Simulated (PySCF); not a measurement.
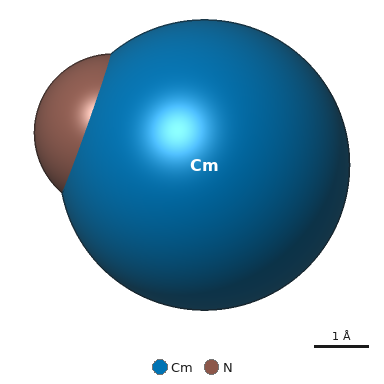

A diatomic species, drawn at its B3LYP/ANO-RCC-VDZP (UKS) bond length. State: neutral, octet. Singly occupied orbitals: π↑↑ δ↑↑ φ↑↑ σ↑. Program: PySCF 2.14.0; spin-free X2C-1e, Gaussian nucleus.

Give the equilibrium distance, the harmonic wavenumber and the dissociation energy to ground-configuration atoms with B3LYP/ANO-RCC-VDZP (UKS); BLYP/ANO-RCC-VDZP (UKS); HF/ANO-RCC-VDZP (ROHF); PBE/ANO-RCC-VDZP (UKS); PBE0/ANO-RCC-VDZP (UKS); r2SCAN/ANO-RCC-VDZP (UKS).

The species is CmN.

| level | r_e (Å) | ω_e (cm⁻¹) | D_e (eV) |
| --- | --- | --- | --- |
| B3LYP/ANO-RCC-VDZP (UKS) | 1.825 | 702 | 4.12 |
| BLYP/ANO-RCC-VDZP (UKS) | 1.814 | 767 | 5.04 |
| HF/ANO-RCC-VDZP (ROHF) | 1.781 | 931 | −1.20 |
| PBE/ANO-RCC-VDZP (UKS) | 1.794 | 806 | 5.43 |
| PBE0/ANO-RCC-VDZP (UKS) | 1.811 | 692 | 4.15 |
| r2SCAN/ANO-RCC-VDZP (UKS) | 1.800 | 767 | 4.64 |

The run warned: the curve is not smooth near the minimum. The determinant isn't a pure spin state (⟨S²⟩ up to 16.23).
